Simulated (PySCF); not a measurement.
**C9H12O3W (mer-W(C2H4)3(CO)3): density, localisation and related maps**

The calculation's input:

```
{"job": {"kind": "hnmr", "xc": "PBE", "basis": {"default": "pcSseg-1", "W": "x2c-TZVPall-2c"}, "rel": "so"}, "charge": 0, "multiplicity": 1}
W     -0.357830    -0.002450    -0.003070
C     -0.086670     0.619990     2.248690
C     -0.685940    -0.633310     2.247720
H      0.955760     0.712940     2.539240
H     -0.697840     1.481470     2.497730
H     -1.737800    -0.727980     2.494920
H     -0.087480    -1.499860     2.511010
C     -0.031200    -0.601190    -2.261720
C     -0.740990     0.590840    -2.264940
H      1.016680    -0.602320    -2.546100
H     -0.561200    -1.516340    -2.505880
H     -1.796490     0.591680    -2.514520
H     -0.221870     1.509540    -2.518920
C      1.902290    -0.641890     0.196410
C      1.895050     0.680310    -0.179240
H      2.126440    -0.913810     1.222430
H      2.148370    -1.405990    -0.532250
H      2.123920     0.958960    -1.202380
H      2.123660     1.446840     0.552630
C     -2.322950    -0.014860    -0.003450
O     -3.470160    -0.022930    -0.008960
C     -0.382250     1.982070    -0.002120
O     -0.371290     3.124490     0.006660
C     -0.376950    -1.986990     0.004290
O     -0.363250    -3.129210     0.021820
```

Command:

```sh
OMP_NUM_THREADS=1 python heavy_run.py task.json out
```

Geometry: GFN2-xTB.

Method: PBE/pcSseg-1 W:x2c-TZVPall-2c, SCF density, gas phase, X2C (PySCF 2.14.0).

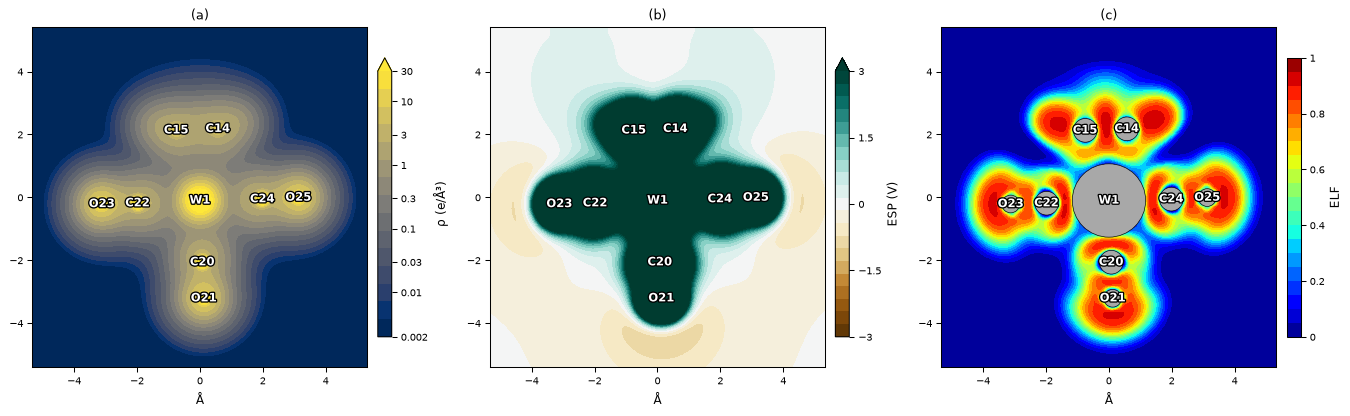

Figure 1. (a) electron density; (b) molecular electrostatic potential; (c) ELF on the plane of atoms C20, W1 and C24. Grey discs cover the atomic cores in the ELF map.

### Read the bonding off the picture.

- The section cuts through W, C and O sites.
- C–O (1.14 Å): the density is about 3.8 e/Å³ at the midpoint; the ELF peaks at about 0.85 between the atoms; a short, multiple covalent bond.
- C–C (1.37 Å): ρ at the midpoint is about 2.1 e/Å³; the ELF peaks at about 0.95 between the atoms: localised, covalent bonding.
- C–W (1.97 Å): ρ at the midpoint is about 0.97 e/Å³; the ELF peaks at about 0.90 in the valence shell of C, 0.5 Å from its nucleus, and is about 0.20 at the midpoint.
- The ELF also peaks beside O21, O23 and O25, away from the bonds: lone-pair regions.
- Outside the dense part of the molecule the potential is most negative (−0.9 V) near O21.

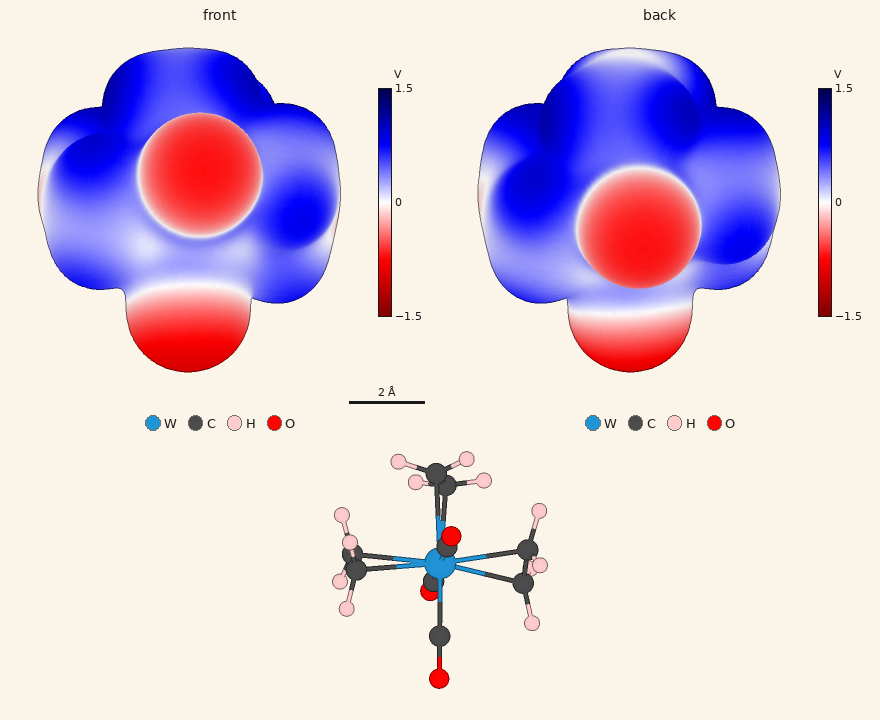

Figure 2. The molecular electrostatic potential painted on the density surface at 0.002 e/bohr³, seen from the front and from behind; the colour scale runs from red (negative) to blue (positive). The bare structure is drawn below in the same view.

### Which sites attract a positive test charge, and which a negative one?

A positive charge is drawn to the negative regions and a negative charge to the positive ones. The most negative region (about −0.9 V, or −21 kcal/mol for a unit charge) lies over O21, the most positive (about +1.1 V, or +25 kcal/mol for a unit charge) over H16, H18 and H19.

Time and hardware: the PBE/pcSseg-1 W:x2c-TZVPall-2c NMR shielding run behind this (25 atoms in its input) took 21 min (wall time) on one thread of Intel Xeon at 2.5 GHz, with a peak memory of 2.5 GiB. The host was shared, so the time is rough.
